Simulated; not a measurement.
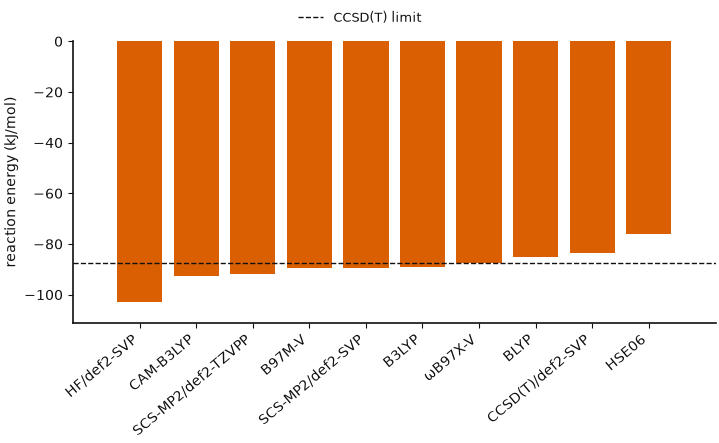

Electronic reaction energy of CH₇BSi (BC[SiH3]) + Si₂H₆O₂ (O[SiH](O)[SiH3]) → Si₃H₈O₂ (O[SiH]([SiH3])O[SiH3]) + CH₅B (BC) (SMILES in brackets) at several levels (functionals in def2-TZVPP unless a basis is named), isolated molecules at PBE0-D4 triple-zeta geometries, minima by their frequencies, no zero-point or thermal terms. The line is frozen-core CCSD(T) at the basis limit (MP2 extrapolated from triple and quadruple zeta, plus CCSD(T) less MP2 in a smaller set). No dispersion term is added to CAM-B3LYP, B3LYP, BLYP and HSE06. The distance of HF/def2-SVP, SCS-MP2/def2-TZVPP, SCS-MP2/def2-SVP and CCSD(T)/def2-SVP to the limit includes basis error.

**What range do the values span, the line included?**

From −103.0 kJ/mol (HF/def2-SVP) to −76.1 kJ/mol (HSE06).

**Give the values.**

```csv
level,kJ/mol,less CCSD(T) limit
HF/def2-SVP,−103.0,−15.7
CAM-B3LYP,−92.5,−5.2
SCS-MP2/def2-TZVPP,−92.0,−4.7
B97M-V,−89.6,−2.3
SCS-MP2/def2-SVP,−89.3,−2.0
B3LYP,−89.2,−1.9
ωB97X-V,−87.3,0.0
BLYP,−85.0,2.4
CCSD(T)/def2-SVP,−83.5,3.9
HSE06,−76.1,11.2
CCSD(T) limit,−87.3,0.0
```

Note: one conformer of each flexible molecule.
